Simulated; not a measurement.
# Single-point calculation of LiGa

- system: LiGa (Fd-3m, 4 atoms in the cell)
- method: DFT, PBEsol, plane waves, PAW

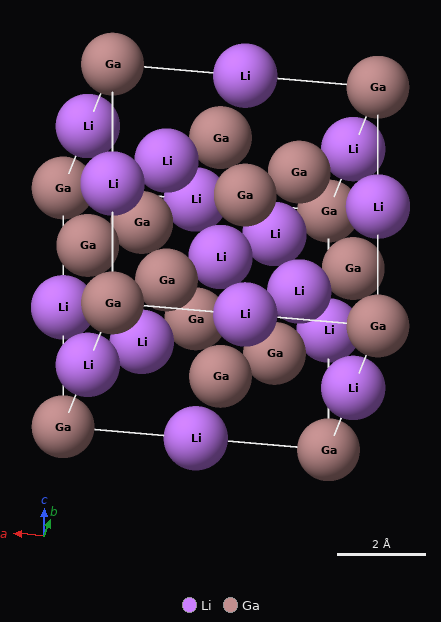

**Figure 1.** The structure as given in the input (spheres-only view of the cell 4 times as large as that of the calculation, set on its symmetry axes, seen at an oblique angle).

The input:
```yaml
crystal:
  lattice:
    - [0.0, 3.0764481592, 3.0764481592]
    - [3.0764481592, 0.0, 3.0764481592]
    - [3.0764481592, 3.0764481592, 0.0]
  atoms:
    - { symbol: Li, position: [0.5, 0.5, 0.5] }
    - { symbol: Li, position: [0.75, 0.75, 0.75] }
    - { symbol: Ga, position: [0.0, 0.0, 0.0] }
    - { symbol: Ga, position: [0.25, 0.25, 0.25] }
kpoints:
  mp_grid: { grid: [10, 10, 10] }
scf:
  occupations: { method: fermi_dirac, width: 0.05 }
  eigensolver: { kind: davidson }
  algorithm: density_mixing
hamiltonian:
  xc: pbesol
  pseudopotentials: { kind: paw, source: jth }
output:
  forces: true
  stress: true
  eigenvalues: true
  efg: { contact_densities: true }
  populations: true
```

Run on 1 thread of Arm Neoverse V1, 24 GiB of memory available, shared host.

Command:
```bash
dft run input.yaml --threads 1 --pin off --max-ram 3072MiB --backend cpu --events-out ev --progress --plain --runs-dir out
```

What the program printed:
```
Error: inconsistent input (hamiltonian.pseudopotentials.source, hamiltonian.xc, hamiltonian.pseudopotentials.xc_functional): this build's library has no table of `source: jth` for `kind: paw` and the PBEsol files: it has one for `kind: paw` and the PBE files, or for `kind: paw` and the LDA files. Leave `source` out
```

Outcome:

```json
{"quantity": "outcome", "value": "refused by the program"}
{"quantity": "space group (tolerance 0.01 Å)", "value": "Fd-3m (227)"}
```

Diagnosis:

Settings chosen away from the usual ones: scf.eigensolver.kind = "davidson", scf.algorithm = "density_mixing", hamiltonian.pseudopotentials = {"kind": "paw", "source": "jth"}. The program refused the input: “inconsistent input (hamiltonian.pseudopotentials.source, hamiltonian.xc, hamiltonian.pseudopotentials.xc_functional): this build's library has no table of `source: jth` for `kind: paw` and the PBEsol files: it has one for `kind: paw` and the PBE files, or for `kind: paw` and the LDA files. Leave `source` out”

Time and hardware: the run behind this (4 atoms in its input) lasted 0.03 s of wall time on one thread of Arm Neoverse V1. The machine was shared, and the program was a development build.
